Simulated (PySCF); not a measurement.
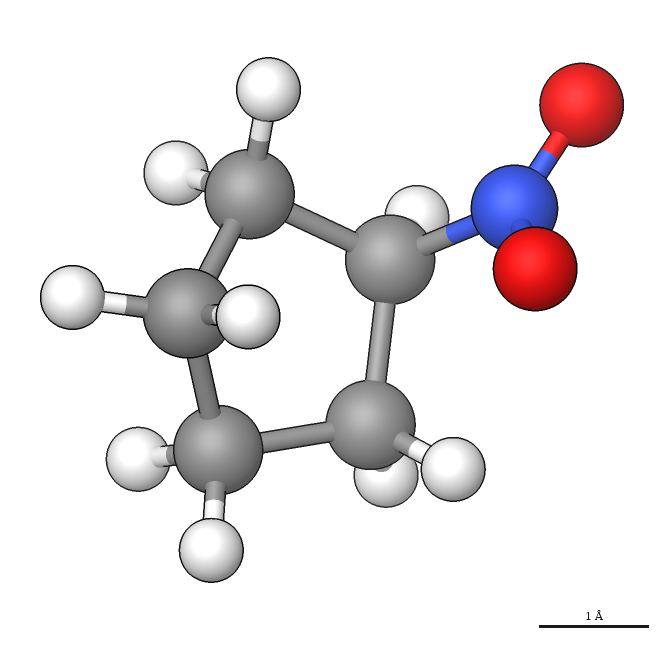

A ball-and-stick model of a molecule. Every bond is drawn as one stick, whatever its order. Colours: oxygen red, nitrogen blue, carbon grey, hydrogen white.

The geometry was computed by an optimisation with PBE0-D3(BJ)/def2-SVP. No frequency run is at hand to confirm it as a minimum.

> What is the molecular formula?

C5H9NO2, 17 atoms: 5 carbon, 9 hydrogen, 1 nitrogen and 2 oxygen.

> How many bonds of each kind are drawn?

9 C–H, 5 C–C, 2 N–O, 1 C–N.

> Which point group does it belong to?

C1.

> Give a SMILES string for it.

O=[N+]([O-])C1CCCC1

> Describe its rings.

Independent rings (smallest set): 1 of 5 members.

More results for the same structure follow; atom numbers are the same in all pictures, views and colours differ.

### Levels of theory compared

No frequency run is at hand to confirm it as a minimum. Program: PySCF 2.14.0.

At this fixed geometry, give dipole (D) at these levels: PBE0/aug-cc-pVDZ; PBE0/cc-pVDZ; PBE0/def2-SVP; PBE0/def2-TZVP; PBE0/pcSseg-0.

```csv
level,dipole (D)
PBE0/aug-cc-pVDZ,3.89
PBE0/cc-pVDZ,3.60
PBE0/def2-SVP,3.70
PBE0/def2-TZVP,3.83
PBE0/pcSseg-0,4.01
```

### Quadrupole coupling

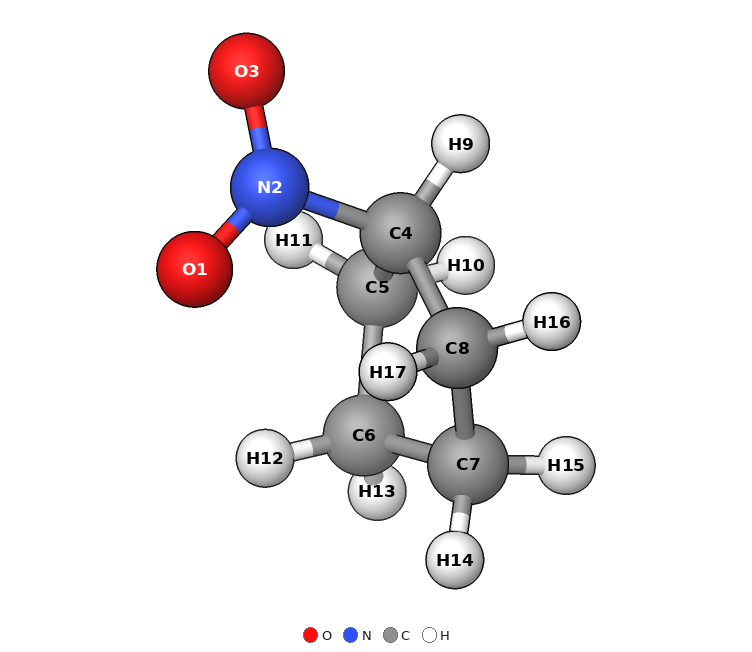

No frequency run is at hand to confirm it as a minimum. Electric field gradients from the ground-state density, PBE0/aug-cc-pVDZ (PySCF 2.14.0), non-relativistic apart from any core potentials.

Give the largest field-gradient component, the quadrupole coupling constant and the asymmetry for 17O at O1 (Q = −25.6 mb), 14N at N2 (Q = 20.44 mb), 17O at O3 (Q = −25.6 mb), 2H at H9 (Q = 2.86 mb), 2H at H10 (Q = 2.86 mb), 2H at H11 (Q = 2.86 mb), 2H at H12 (Q = 2.86 mb).

```json
{"atom": "O1", "V_zz (a.u.)": "−2.147", "e²qQ/h (MHz)": "12.92", "η": "0.56"}
{"atom": "N2", "V_zz (a.u.)": "−0.348", "e²qQ/h (MHz)": "−1.67", "η": "0.53"}
{"atom": "O3", "V_zz (a.u.)": "−2.211", "e²qQ/h (MHz)": "13.30", "η": "0.52"}
{"atom": "H9", "V_zz (a.u.)": "0.289", "e²qQ/h (MHz)": "0.194", "η": "0.06"}
{"atom": "H10", "V_zz (a.u.)": "0.289", "e²qQ/h (MHz)": "0.194", "η": "0.02"}
{"atom": "H11", "V_zz (a.u.)": "0.290", "e²qQ/h (MHz)": "0.195", "η": "0.03"}
{"atom": "H12", "V_zz (a.u.)": "0.287", "e²qQ/h (MHz)": "0.193", "η": "0.02"}
```

### NMR shielding

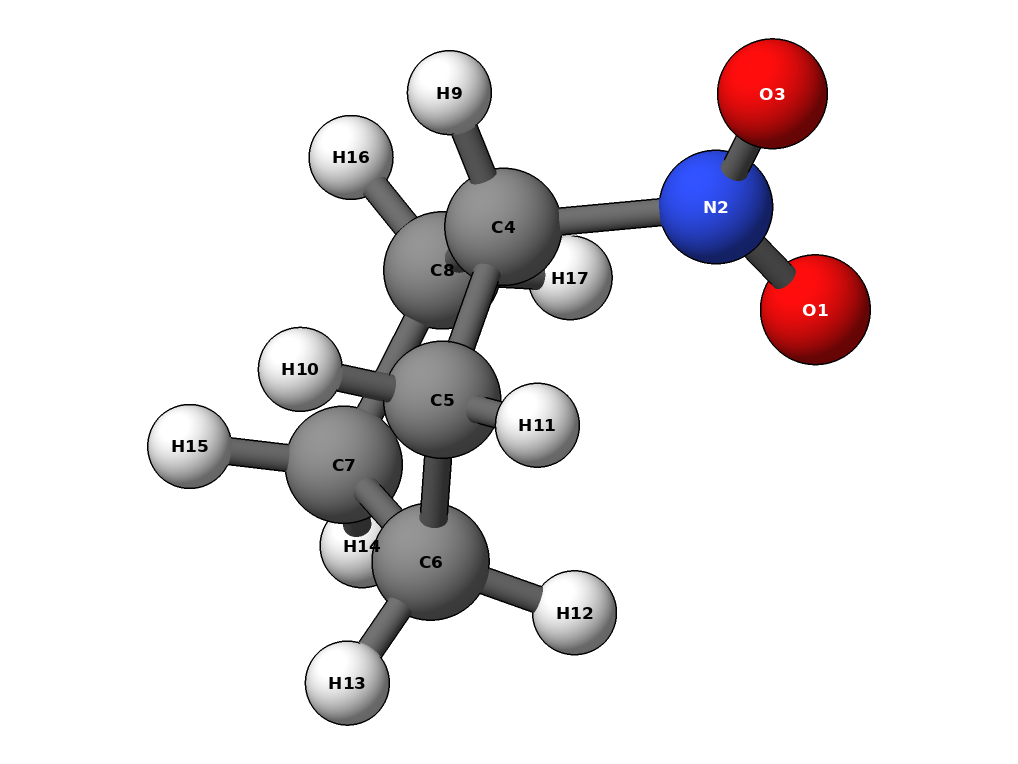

No frequency run is at hand to confirm it as a minimum. Level of theory: GIAO PBE0/def2-TZVP NMR shielding, non-relativistic, gas phase (PySCF 2.14.0). Principal shieldings σ11 ≤ σ22 ≤ σ33, span Ω = σ33 − σ11, skew κ = 3(σiso − σ22)/Ω.

Give the shielding tensors of the O atoms.

```tsv
atom	σ11	σ22	σ33	σiso	Ω	κ
O1	−656.4	−408.5	193.9	−290.3	850.3	0.42
O3	−700.9	−407.5	137.9	−323.5	838.8	0.30
```

Shieldings and span in ppm.

### Ring current

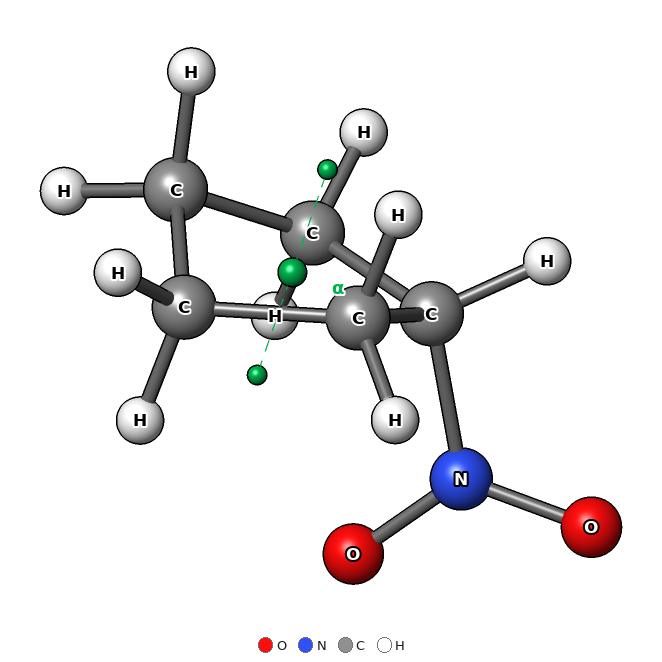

The small points mark where nucleus-independent chemical shifts (NICS) were computed: at the centre of each lettered ring and 1 Å above and below it. No frequency run is at hand to confirm it as a minimum. Properties computed with GIAO PBE0/cc-pVDZ NMR shielding, non-relativistic, gas phase (PySCF 2.14.0).

Give NICS(0), NICS(1) and the out-of-plane component NICS(1)zz for each ring (means of the two sides).

```csv
ring,members,NICS(0),NICS(1),NICS(1)zz
α,C5,−4.7,−3.7,−4.9
```

Values in ppm.

> What do the values say about the ring currents?

Ring α: weak, as in a non-aromatic ring. NICS is one index among several.

Wall times with 17 atoms in the input: PBE0/pcSseg-0 NMR shielding, 10 s; PBE0/def2-SVP NMR shielding, 21 s; PBE0/cc-pVDZ NMR shielding, 22 s; PBE0/aug-cc-pVDZ NMR shielding, 52 s; PBE0-D3(BJ)/def2-SVP geometry optimisation, 62 s; PBE0/def2-TZVP NMR shielding, 63 s. They ran on one thread of Intel Xeon Platinum 8488C. The times give a sense of scale, and aren't a controlled comparison. The hosts were shared, so the times are rough.
